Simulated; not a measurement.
# WF5: one candidate structure, part 2 of 3

Aim: relax WF5 from this start, SrCu5 type (P6/mmm, No. 191), and see where it ends.

DFT PBE, scalar-relativistic, plane waves, PAW.

## 3. A loose first relaxation

input.yaml reads:

```yaml
crystal:
  lattice:
    - [5.1888068757, 0.0, 0.0]
    - [-2.5944034378, 4.4936385696, 0.0]
    - [0.0, 0.0, 4.0023147108]
  atoms:
    - { symbol: W, position: [0.0, 0.0, 0.0], spin: 3.2 }
    - { symbol: F, position: [0.3333333333, 0.6666666667, 0.0], spin: 0.27 }
    - { symbol: F, position: [0.6666666667, 0.3333333333, 0.0], spin: 0.27 }
    - { symbol: F, position: [0.5, 0.0, 0.5], spin: 0.69 }
    - { symbol: F, position: [0.5, 0.5, 0.5], spin: 0.69 }
    - { symbol: F, position: [0.0, 0.5, 0.5], spin: 0.69 }
basis:
  ecutwfc: 420
kpoints:
  mp_grid: { grid: [6, 6, 4] }
hamiltonian:
  xc: pbe
scf:
  occupations: { method: gaussian, width: 0.1 }
  lower_state_search: "off"
output:
  forces: true
  stress: true
  eigenvalues: true
  populations: true
magnetization:
  spin_polarized: true
relax:
  adjacent_minimum: "off"
  f_tol: 0.04
  max_steps: 70
  cell: { stress_tol: 0.4 }
```

Command:

```console
> dft run input.yaml --threads 1 --pin off --max-ram 2560MiB --backend cpu --events-out ev --progress --plain --runs-dir out
```

Log:

```text
Warning: RAYON_NUM_THREADS=1 ignored (pool sized by the plan → 1); use --threads N
Engine: dft, x86_64-unknown-linux-gnu
Pseudopotentials: kind: paw
Pseudopotential: W, paw, valence charge 14, recommended cutoff 420 eV (normal), W.paw
Pseudopotential: F, paw, valence charge 7, recommended cutoff 420 eV (normal), F.paw
Functional definition: PBE
  parameter kappa = 0.804
  parameter beta = 0.06672455060314922
  exchange = pbe_x(kappa = kappa, mu = beta*pi^2/3)
  correlation = pbe_c(beta = beta)
Crystal: 6 atoms, lattice volume = 93.320 Å³
Basis set: ecut = 420 eV, 1795 PW (Γ), exchange–correlation on 72×72×54 points (8 copies of the dense FFT grid, shifted against one another)
Bands: 34, of which v1, the nominal top of the filled ones, is band 25 counted from 1 (24 counted from 0)
Symmetry: 24 space group operations
Space group: P6/mmm (ITA 191), of the structure as read, at distance tolerance 4.5e-5 Å
Magnetic group: BNS 191.233 (UNI 1463), of the structure as read, at distance tolerance 4.5e-5 Å
k-points: 21 of 144
Non-local potential: W, projectors of the file, l = 0: 3, l = 1: 2, l = 2: 2, l = 3: 1
Non-local potential: F, projectors of the file, l = 0: 2, l = 1: 2, l = 2: 1
PAW form: soft (Blöchl's): semilocal exchange-correlation on the pseudo side does not see the compensation charge
PAW one-centre angular grid: W, 590 points (default); XC on 64 Gauss nodes
PAW one-centre angular grid: F, 110 points (default); XC on 64 Gauss nodes
Starting moments: Σ|m| = 5.81 μB on 6 of 6 sites
Initial wavefunctions: pseudopotential atomic-orbital guess
Functional: x = pbe(κ = 0.804, μ = 0.2195149727645171), c = pbe(β = 0.06672455060314922)
SCF iter   1: F=—  HF=-14408.221925 eV  |F-HF|=—  |Δ(HF+E_count)|=         —  Δρ=7.40e-2 (↑4.01e-2 ↓7.40e-2)  dr2=5.95e0  dr2_m=1.59e0  M=6.992 μB ∫|m|=6.996 μB  β_m=1.00  ethr=3.10e-3  ⟨swp⟩=6.3  Hψ=6085  notcnv=0
preconditioner: auto → Kerker (q_TF=auto, 2.451 Å⁻¹)  [metal: Δε(μ)=0.003 eV  Ē_g=10.965 eV  σ=0.100 eV  W_gap=0.02  n_scr=26 (ndim 8)  ℏωp=24.6 eV  f_vac=0.000  D(μ)=9.19/eV (n_scr^D=136)]
spin=Collinear: Kerker preconditioning applied to the charge; magnetization (m = ρ↑ − ρ↓) channel mixes plain (no charge-response kernel on spin).
SCF iter   2: F=—  HF=-14408.606164 eV  |F-HF|=—  |Δ(HF+E_count)|=   3.84e-1  Δρ=5.09e-2 (↑3.91e-2 ↓5.09e-2)  dr2=5.25e0  dr2_m=1.13e0  M=4.280 μB ∫|m|=4.417 μB  β_m=0.30  ethr=3.10e-3  ⟨swp⟩=2.9  Hψ=3126  notcnv=0  defer=68
SCF iter   3: F=—  HF=-14408.581765 eV  |F-HF|=—  |Δ(HF+E_count)|=   2.44e-2  Δρ=2.51e-2 (↑1.92e-2 ↓2.51e-2)  dr2=6.40e-1  dr2_m=9.04e-2  M=5.945 μB ∫|m|=6.016 μB  β_m=0.30  ethr=3.10e-3  ⟨swp⟩=2.0  Hψ=1784  notcnv=0  defer=68
SCF iter   4: F=—  HF=-14408.617903 eV  |F-HF|=—  |Δ(HF+E_count)|=   3.61e-2  Δρ=2.57e-2 (↑1.72e-2 ↓2.57e-2)  dr2=1.51e0  dr2_m=2.23e-1  M=4.888 μB ∫|m|=4.992 μB  β_m=0.30  ethr=1.31e-3  ⟨swp⟩=2.7  Hψ=2574  notcnv=0  defer=68
SCF iter   5: F=—  HF=-14408.617646 eV  |F-HF|=—  |Δ(HF+E_count)|=   2.57e-4  Δρ=1.18e-2 (↑1.15e-2 ↓1.18e-2)  dr2=3.54e-1  dr2_m=4.69e-2  M=5.233 μB ∫|m|=5.328 μB  β_m=0.30  ethr=1.31e-3  ⟨swp⟩=2.0  Hψ=1969  notcnv=0  defer=68
SCF iter   6: F=—  HF=-14408.624320 eV  |F-HF|=—  |Δ(HF+E_count)|=   6.67e-3  Δρ=6.76e-3 (↑6.76e-3 ↓4.56e-3)  dr2=2.23e-2  dr2_m=2.22e-2  M=5.633 μB ∫|m|=5.721 μB  β_m=0.30  ethr=7.23e-4  ⟨swp⟩=1.3  Hψ=1380  notcnv=0  defer=68
SCF iter   7: F=—  HF=-14408.650812 eV  |F-HF|=—  |Δ(HF+E_count)|=   2.65e-2  Δρ=5.77e-3 (↑5.77e-3 ↓4.71e-3)  dr2=2.88e-3  dr2_m=2.20e-2  M=5.740 μB ∫|m|=5.829 μB  β_m=1.00  ethr=4.56e-5  ⟨swp⟩=2.6  Hψ=2339  notcnv=0  defer=68
SCF iter   8: F=—  HF=-14408.678940 eV  |F-HF|=—  |Δ(HF+E_count)|=   2.81e-2  Δρ=7.62e-3 (↑5.03e-3 ↓7.62e-3)  dr2=8.48e-2  dr2_m=2.01e-2  M=6.047 μB ∫|m|=6.140 μB  β_m=1.00  ethr=5.88e-6  ⟨swp⟩=2.0  Hψ=2606  notcnv=0  defer=68
SCF iter   9: F=—  HF=-14408.679825 eV  |F-HF|=—  |Δ(HF+E_count)|=   8.85e-4  Δρ=3.42e-3 (↑2.85e-3 ↓3.42e-3)  dr2=2.29e-2  dr2_m=6.14e-4  M=6.004 μB ∫|m|=6.107 μB  β_m=0.30  ethr=5.88e-6  ⟨swp⟩=2.0  Hψ=2712  notcnv=0  defer=68
SCF iter  10: F=—  HF=-14408.686442 eV  |F-HF|=—  |Δ(HF+E_count)|=   6.62e-3  Δρ=1.63e-3 (↑1.63e-3 ↓1.49e-3)  dr2=9.36e-3  dr2_m=4.86e-4  M=5.975 μB ∫|m|=6.080 μB  β_m=0.30  ethr=5.88e-6  ⟨swp⟩=2.2  Hψ=2315  notcnv=0  defer=68
Mixer restart at iter 10: flushing history
spin-set hold released at iteration 10 (site moments contracting): the magnetisation degrees of freedom join the quasi-Newton model from the next iteration; the mixer history was flushed
SCF iter  11: F=—  HF=-14408.690346 eV  |F-HF|=—  |Δ(HF+E_count)|=   3.90e-3  Δρ=2.31e-3 (↑1.89e-3 ↓2.31e-3)  dr2=3.82e-3  dr2_m=2.88e-3  M=5.876 μB ∫|m|=5.985 μB  β_m=0.32  ethr=5.88e-6  ⟨swp⟩=2.0  Hψ=1732  notcnv=0  defer=68
SCF iter  12: F=—  HF=-14408.692204 eV  |F-HF|=—  |Δ(HF+E_count)|=   1.86e-3  Δρ=9.18e-4 (↑9.18e-4 ↓8.46e-4)  dr2=1.80e-3  dr2_m=2.87e-4  M=5.934 μB ∫|m|=6.041 μB  β_m=0.14  ethr=5.88e-6  ⟨swp⟩=1.0  Hψ=1360  notcnv=0  defer=68
SCF iter  13: F=—  HF=-14408.693394 eV  |F-HF|=—  |Δ(HF+E_count)|=   1.19e-3  Δρ=7.45e-4 (↑6.74e-4 ↓7.45e-4)  dr2=4.02e-4  dr2_m=2.95e-4  M=5.915 μB ∫|m|=6.023 μB  β_m=0.28  ethr=3.68e-6  ⟨swp⟩=1.0  Hψ=1381  notcnv=0  defer=68
SCF iter  14: F=—  HF=-14408.694425 eV  |F-HF|=—  |Δ(HF+E_count)|=   1.03e-3  Δρ=2.53e-4 (↑1.84e-4 ↓2.53e-4)  dr2=6.67e-5  dr2_m=2.18e-5  M=5.905 μB ∫|m|=6.014 μB  β_m=0.60  ethr=8.21e-7  ⟨swp⟩=2.0  Hψ=2133  notcnv=0  defer=68
SCF iter  15: F=—  HF=-14408.694380 eV  |F-HF|=—  |Δ(HF+E_count)|=   4.46e-5  Δρ=5.00e-5 (↑4.19e-5 ↓5.00e-5)  dr2=5.84e-6  dr2_m=6.70e-7  M=5.903 μB ∫|m|=6.012 μB  β_m=0.80  ethr=1.36e-7  ⟨swp⟩=2.3  Hψ=2142  notcnv=0  defer=68
SCF iter  16: F=—  HF=-14408.694382 eV  |F-HF|=—  |Δ(HF+E_count)|=   1.60e-6  Δρ=3.18e-5 (↑2.19e-5 ↓3.18e-5)  dr2=1.87e-6  dr2_m=2.73e-7  M=5.903 μB ∫|m|=6.012 μB  β_m=0.90  ethr=1.19e-8  ⟨swp⟩=2.3  Hψ=2051  notcnv=0  defer=68
SCF iter  17: F=—  HF=-14408.694383 eV  |F-HF|=—  |Δ(HF+E_count)|=   8.50e-7  Δρ=2.49e-5 (↑1.59e-5 ↓2.49e-5)  dr2=1.17e-6  dr2_m=1.69e-7  M=5.901 μB ∫|m|=6.010 μB  β_m=0.95  ethr=3.81e-9  ⟨swp⟩=2.2  Hψ=1922  notcnv=0  defer=68
iter 18 did not close the SCF: its close was put off until two iterations running show no level that it waits for move by more than its bar (scf_convergence_deferred on its scf_iter line)
SCF iter  18: F=-14408.694383 eV  HF=-14408.694383 eV  |F-HF|=2.04e-9  |Δ(HF+E_count)|=   2.49e-8  Δρ=1.90e-6 (↑1.55e-6 ↓1.90e-6)  dr2=1.54e-8  dr2_m=4.14e-10  M=5.902 μB ∫|m|=6.011 μB  β_m=0.98  ethr=2.04e-10  ⟨swp⟩=8.9  Hψ=5160  notcnv=0
iter 19 did not close the SCF: its close was put off until two iterations running show no level that it waits for move by more than its bar (scf_convergence_deferred on its scf_iter line)
SCF iter  19: F=-14408.694383 eV  HF=-14408.694383 eV  |F-HF|=3.16e-9  |Δ(HF+E_count)|=   5.98e-9  Δρ=1.24e-6 (↑9.85e-7 ↓1.24e-6)  dr2=5.54e-9  dr2_m=3.70e-10  M=5.902 μB ∫|m|=6.011 μB  β_m=0.99  ethr=3.14e-11  ⟨swp⟩=1.6  Hψ=3317  notcnv=0
SCF iter  20: F=-14408.694383 eV  HF=-14408.694383 eV  |F-HF|=2.51e-10  |Δ(HF+E_count)|=  8.39e-10  Δρ=3.68e-7 (↑2.25e-7 ↓3.68e-7)  dr2=3.53e-10  dr2_m=1.41e-11  M=5.902 μB ∫|m|=6.011 μB  ethr=1.13e-11  ⟨swp⟩=1.1  Hψ=3095  notcnv=0
SCF 1 converged in 20 iterations: F = -14408.694383 eV  dr2 = 3.53e-10
relax step   1: F+E_penalty+E_count = -14408.69438278 eV  Δ(F+E_penalty+E_count) = +0.000e0 eV  max|allowed force component| = 2.795e-18 eV/Å  Δτ_max = 0.0000 Å  P = -13.117 GPa  Ω = 93.320 Å³  (20 SCF iters, dr2 threshold 1.00e-7 eV, accepted)
[... from here on, the SCF cycles and remarks between the steps are left out ...]
relax step   2: F+E_penalty+E_count = -14409.93317231 eV  Δ(F+E_penalty+E_count) = -1.239e0 eV  max|allowed force component| = 2.313e-18 eV/Å  Δτ_max = 0.0000 Å  P = -13.794 GPa  Ω = 84.690 Å³  energy of the carried Pulay correction = +3.984e-2 eV  (11 SCF iters, dr2 threshold 6.00e-7 eV, accepted)
relax step   3: F+E_penalty+E_count = -14411.31018879 eV  Δ(F+E_penalty+E_count) = -1.377e0 eV  max|allowed force component| = 6.939e-18 eV/Å  Δτ_max = 0.0000 Å  P = -13.809 GPa  Ω = 76.949 Å³  energy of the carried Pulay correction = +7.895e-2 eV  (11 SCF iters, dr2 threshold 6.00e-7 eV, accepted)
relax step   4: F+E_penalty+E_count = -14412.74131696 eV  Δ(F+E_penalty+E_count) = -1.431e0 eV  max|allowed force component| = 5.782e-18 eV/Å  Δτ_max = 0.0000 Å  P = -11.572 GPa  Ω = 69.921 Å³  energy of the carried Pulay correction = +1.176e-1 eV  (12 SCF iters, dr2 threshold 6.00e-7 eV, accepted)
relax step   5: F+E_penalty+E_count = -14413.97358154 eV  Δ(F+E_penalty+E_count) = -1.232e0 eV  max|allowed force component| = 6.746e-18 eV/Å  Δτ_max = 0.0000 Å  P = -3.988 GPa  Ω = 64.072 Å³  energy of the carried Pulay correction = +1.521e-1 eV  (11 SCF iters, dr2 threshold 6.00e-7 eV, accepted)
relax step   6: F+E_penalty+E_count = -14414.41372388 eV  Δ(F+E_penalty+E_count) = -4.401e-1 eV  max|allowed force component| = 3.084e-18 eV/Å  Δτ_max = 0.0000 Å  P = +4.797 GPa  Ω = 61.343 Å³  energy of the carried Pulay correction = +1.683e-1 eV  (12 SCF iters, dr2 threshold 6.00e-7 eV, accepted)
relax step   7: F+E_penalty+E_count = -14414.46143470 eV  Δ(F+E_penalty+E_count) = -4.771e-2 eV  max|allowed force component| = 4.048e-18 eV/Å  Δτ_max = 0.0000 Å  P = +0.082 GPa  Ω = 63.826 Å³  energy of the carried Pulay correction = +1.516e-1 eV  (10 SCF iters, dr2 threshold 6.00e-7 eV, accepted)
relax step   8: F+E_penalty+E_count = -14414.46157556 eV  Δ(F+E_penalty+E_count) = -1.409e-4 eV  max|allowed force component| = 9.059e-18 eV/Å  Δτ_max = 0.0000 Å  P = +0.048 GPa  Ω = 63.939 Å³  energy of the carried Pulay correction = +1.507e-1 eV  (9 SCF iters, dr2 threshold 6.00e-7 eV, accepted)
relax step   9: F+E_penalty+E_count = -14414.56713920 eV  Δ(F+E_penalty+E_count) = -1.056e-1 eV  max|allowed force component| = 6.939e-18 eV/Å  Δτ_max = 0.0000 Å  P = +1.807 GPa  Ω = 63.939 Å³  stress off target by 6.44e0 GPa  SCF on the basis re-selected at this cell (its energy is not comparable with the rows above)  (10 SCF iters)
relax step  10: F+E_penalty+E_count = -14414.61213375 eV  Δ(F+E_penalty+E_count) = -4.499e-2 eV  max|allowed force component| = 8.529e-18 eV/Å  Δτ_max = 0.0000 Å  P = +0.610 GPa  Ω = 65.586 Å³  energy of the carried Pulay correction = -1.273e-2 eV  (11 SCF iters, dr2 threshold 6.00e-7 eV, accepted)
relax step  11: F+E_penalty+E_count = -14414.61481828 eV  Δ(F+E_penalty+E_count) = -2.685e-3 eV  max|allowed force component| = 4.554e-18 eV/Å  Δτ_max = 0.0000 Å  P = +0.061 GPa  Ω = 66.506 Å³  energy of the carried Pulay correction = -1.988e-2 eV  (9 SCF iters, dr2 threshold 6.00e-7 eV, accepted)
relax step  12: F+E_penalty+E_count = -14414.65135399 eV  Δ(F+E_penalty+E_count) = -3.654e-2 eV  max|allowed force component| = 6.770e-18 eV/Å  Δτ_max = 0.0000 Å  P = +0.967 GPa  Ω = 66.506 Å³  stress off target by 2.06e0 GPa  SCF on the basis re-selected at this cell (its energy is not comparable with the rows above)  (8 SCF iters)
relax step  13: F+E_penalty+E_count = -14414.65250081 eV  Δ(F+E_penalty+E_count) = -1.147e-3 eV  max|allowed force component| = 1.060e-18 eV/Å  Δτ_max = 0.0000 Å  P = +0.317 GPa  Ω = 67.498 Å³  energy of the carried Pulay correction = -7.444e-3 eV  (8 SCF iters, dr2 threshold 6.00e-7 eV, accepted)
relax step  14: F+E_penalty+E_count = -14414.64966324 eV  Δ(F+E_penalty+E_count) = +2.838e-3 eV  max|allowed force component| = 3.469e-18 eV/Å  Δτ_max = 0.0000 Å  P = +0.001 GPa  Ω = 67.966 Å³  energy of the carried Pulay correction = -1.124e-2 eV  (7 SCF iters, dr2 threshold 6.00e-7 eV, accepted)
relax step  15: F+E_penalty+E_count = -14414.66298879 eV  Δ(F+E_penalty+E_count) = -1.333e-2 eV  max|allowed force component| = 5.590e-18 eV/Å  Δτ_max = 0.0000 Å  P = +0.129 GPa  Ω = 67.966 Å³  stress off target by 4.50e-1 GPa  SCF on the basis re-selected at this cell (its energy is not comparable with the rows above)  (7 SCF iters)
relax step  16: F+E_penalty+E_count = -14414.66141199 eV  Δ(F+E_penalty+E_count) = +1.577e-3 eV  max|allowed force component| = 5.011e-18 eV/Å  Δτ_max = 0.0000 Å  P = +0.037 GPa  Ω = 68.263 Å³  energy of the carried Pulay correction = -2.116e-3 eV  (7 SCF iters, dr2 threshold 5.05e-7 eV, accepted)
relax step  17: F+E_penalty+E_count = -14414.66342807 eV  Δ(F+E_penalty+E_count) = -2.016e-3 eV  max|allowed force component| = 6.650e-18 eV/Å  Δτ_max = 0.0000 Å  P = +0.061 GPa  Ω = 68.263 Å³  stress off target by 1.39e-1 GPa  SCF on the basis re-selected at this cell (its energy is not comparable with the rows above)  (6 SCF iters)
basis re-selected at this cell: Δ(F+E_penalty+E_count) = -2.016e-3 eV, ΔP = +0.023 GPa vs the last step (what re-selecting the basis moved, of the pressure what is left beyond the Pulay correction that the steps carried, after the strain that the cell walked since its last selection, with what the two solves' SCF thresholds leave and, on support functions, any second-order correction that the steps lacked; it is no measure of the basis error at this ecutwfc). This SCF's stress stands 1.39e-1 GPa from its target on what of the cell is left free (relax.cell.stress_tol is 4.00e-1 GPa) and its largest allowed force component is 6.65e-18 eV/Å (relax.f_tol is 4.00e-2 eV/Å): within both
SCF converged after 6 iterations
Magnetization: 4.1106 μB (26.5553 up, 22.4447 down)
Absolute magnetization: 4.2458 μB (∫|ρ↑−ρ↓|, with the PAW one-centre terms)
Spin contamination: 0.0171 ħ² per cell (⟨S²⟩ above its minimum at these occupations)
Per-site moments (μB) at R_I (Å): [(1.852298418174518, 0.9479853675685561), (-0.004664463735724157, 0.9479853675685559), (-0.004664463735724395, 0.9479853675685559), (0.3755404403803797, 0.8209794107302985), (0.3755404403803804, 0.8209794107302985), (0.3755404403803803, 0.8209794107302985)]
Free energy (F): -14414.663428 eV
Harris-Foulkes:  -14414.663428 eV  (|F-HF|=1.87e-9)
Internal energy: -14414.625761 eV  (E = F + TS)
E sigma→0 (E₀):  -14414.644594 eV
Entropy (-TS):   -0.037667 eV (-6.278 meV/atom)
Fermi energy:    7.045766 eV
--- Per-component energies (eV) ---
  E_band       = -390.396805
  E_kinetic    = 1464.795298
  E_local      = -3512.670776  (includes V_loc(G=0)·N_el)
  E_nonlocal   = 371.800528
  E_hartree    = 1237.794787
  E_xc         = -656.885715
  E_vxc        = -738.319241  (∫ρ·V_xc dr)
  E_paw        = -9561.914346  (= ΣΔE_a)
  E_vpaw       = -451.602789  (= ΣTr[D̂ρ^β])
  E_aug_tail   = 0.010143  (compensation charges beyond the density's cutoff)
  E_ewald      = -3757.555680
  E_smearing   = -0.037667  (= −TS)
  E_closure    = 0.000000  (closes the sum)
  Σ components = -14414.663428   (vs F -14414.663428, Δ=0.00e0)
--- Forces (eV/Å), atoms counted from 1 ---
  atom   1  W      0.00000000    -0.00000000     0.00000000
  atom   2  F      0.00000000    -0.00000000     0.00000000
  atom   3  F     -0.00000000     0.00000000    -0.00000000
  atom   4  F      0.00000000     0.00000000     0.00000000
  atom   5  F      0.00000000     0.00000000     0.00000000
  atom   6  F      0.00000000     0.00000000     0.00000000
  max |Σ_I F_I| component: 1.73e-18 eV/Å
--- Stress (GPa, compression-positive) ---
        0.021674       0.000000       0.000000
        0.000000       0.021674       0.000000
        0.000000       0.000000       0.139286
  P = ⅓ Tr σ = 0.0609 GPa (0.609 kbar)
--- Band table (eV; the first three rows and the last of 42) ---
  k-point 0 ↑: bands = ["-68.7715", "-33.2513", "-33.2513", "-32.7207", "-18.1373", "-16.7042", "-16.5145", "-13.7569", "-13.7569", "-1.4093", "-1.4093", "-0.3026", "0.3143", "1.8903", "1.8903", "2.3676", "2.3676", "2.6152", "3.6151", "4.9447", "4.9447", "6.2443", "6.2443", "6.2734", "6.7384", "7.2872", "7.2872", "8.9709", "9.2318", "9.2318", "15.8985", "19.6829", "19.6829", "20.3992"]
[... 3 lines left out ...]
--- Relaxed structure (13 steps of the walk, 13 accepted, 4 SCFs on fresh bases) ---
  F+E_penalty+E_count = -14414.66342807 eV   max|allowed force component| = 6.650e-18 eV/Å   (the final SCF, on the basis selected at the relaxed cell)
  cell:  # Å, volume = 68.2629 Å³
    - [3.9805062338438715, -2.214526387808182e-11, 0.0]
    - [-1.9902531169027575, 3.4472195184421865, 0.0]
    - [0.0, 0.0, 4.97482194049992]
  atoms:
    - { symbol: W, position: [4.2851639900819257e-35, 1.382129339433581e-35, 0.0] }
    - { symbol: F, position: [0.3333333333333332, 0.6666666666666666, 0.0] }
    - { symbol: F, position: [0.6666666666666669, 0.33333333333333326, 0.0] }
    - { symbol: F, position: [0.5, 0.0, 0.49999999999999994] }
    - { symbol: F, position: [0.5, 0.49999999999999994, 0.49999999999999994] }
    - { symbol: F, position: [-5.551115123125783e-17, 0.4999999999999999, 0.49999999999999994] }
--- Löwdin populations: 6 sites ---
  site symbol       q [e]    m [muB]
     0      W     12.3310     2.9615
     1      F      7.4166    -0.0118
     2      F      7.4166    -0.0118
     3      F      7.2345     0.3787
     4      F      7.2345     0.3787
     5      F      7.2345     0.3787
  spilling = 0.002699 (of n_electrons = 49.000000)
```

Run time: 61 s. Hardware: 1 thread of Intel Xeon 6975P-C (Granite Rapids), shared host; peak memory 0.46 GiB.

Step by step:

```csv
step,E - E(step 1) (eV/cell),largest force component (eV/Å),pressure (GPa),volume (Å³)
1,0.0000,0.0000,-13.12,93.32
2,-1.2388,0.0000,-13.79,84.69
3,-2.6158,0.0000,-13.81,76.95
4,-4.0469,0.0000,-11.57,69.92
5,-5.2792,0.0000,-3.99,64.07
6,-5.7193,0.0000,4.80,61.34
7,-5.7671,0.0000,0.08,63.83
8,-5.7672,0.0000,0.05,63.94
9,-5.8728,0.0000,1.81,63.94
10,-5.9178,0.0000,0.61,65.59
11,-5.9204,0.0000,0.06,66.51
12,-5.9570,0.0000,0.97,66.51
13,-5.9581,0.0000,0.32,67.50
14,-5.9553,0.0000,0.00,67.97
15,-5.9686,0.0000,0.13,67.97
16,-5.9670,0.0000,0.04,68.26
17,-5.9690,0.0000,0.06,68.26
```

Step 1 is the start. Steps 9, 12, 15, 17 each repeat the geometry before them on a plane-wave basis chosen anew, so the energy can jump there without any move. The walk judges its steps with a correction for the finite basis (Pulay term) that this column leaves out, so accepted steps can climb here and lower ones be refused.

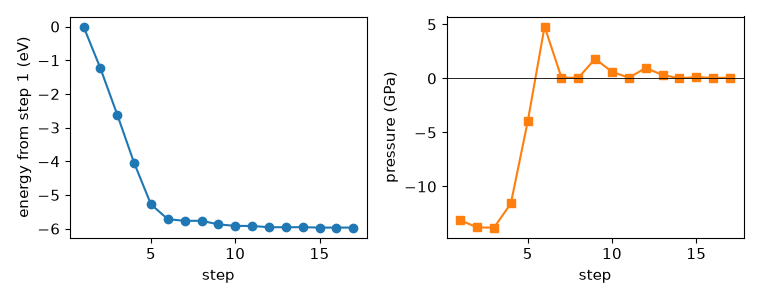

Energy and pressure along the relaxation.

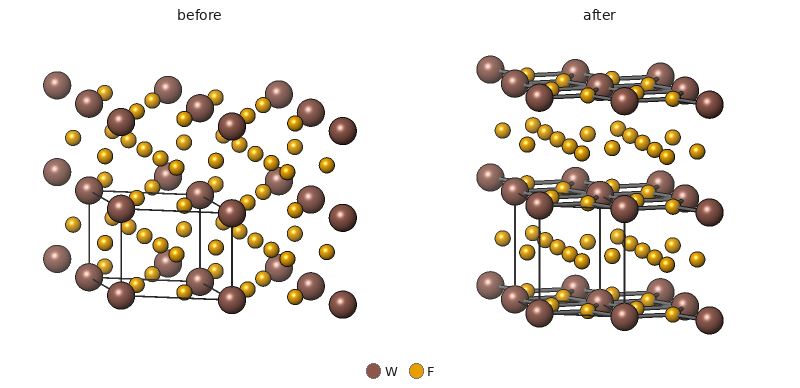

Before and after, at one scale.

|  | before | after | change |
| --- | --- | --- | --- |
| a (Å) | 5.189 | 3.981 | -23.3 % |
| b (Å) | 5.189 | 3.981 | -23.3 % |
| c (Å) | 4.002 | 4.975 | +24.3 % |
| volume (Å³/atom) | 15.55 | 11.38 | -26.9 % |
| shortest distance (Å) | 2.500 | 1.990 | -20.4 % |
| space group (0.01 Å) | P6/mmm | P6/mmm | same |

Forces and stress were held to the start's 24 operations: a distortion of lower symmetry was not tested.

Site by site:

```csv
atom,moment in the atom's sphere (μB),Löwdin electrons
W1,1.85,12.33
F2,0.00,7.42
F3,0.00,7.42
F4,0.38,7.23
F5,0.38,7.23
F6,0.38,7.23
```

(Part 2 of 3 ends here.)
